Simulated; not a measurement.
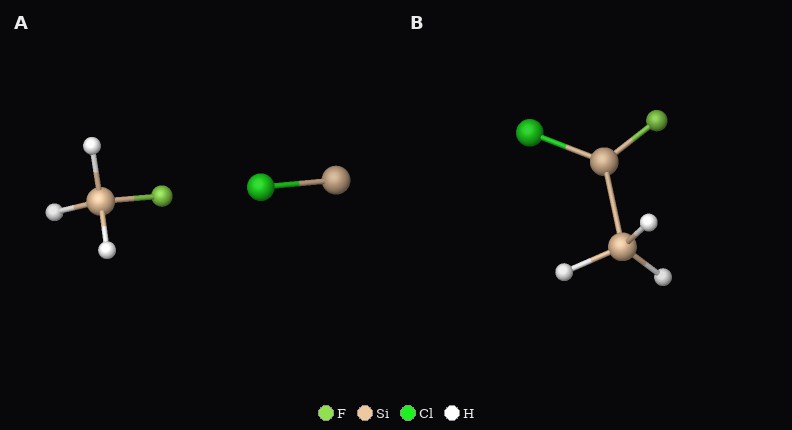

2 stationary structures of one formula. The species has charge +1 and is a spin singlet. Geometries: PBE-D4/def2-SVP. Electronic energies: PBE-D4/def2-SVP, without zero-point energy. No frequency run is at hand to confirm each as a minimum. Each is one conformer, not always the lowest.

**Which is lowest in energy, and by how much?**

B is lowest; A lies 119.5 kJ/mol above it.

Run times: of two timed runs behind this (inputs of 7 atoms), the shorter took 14 s of wall time and the longer 42 s, on 2 threads of Arm Neoverse V1. The hosts were shared with other jobs. The program was a development build.
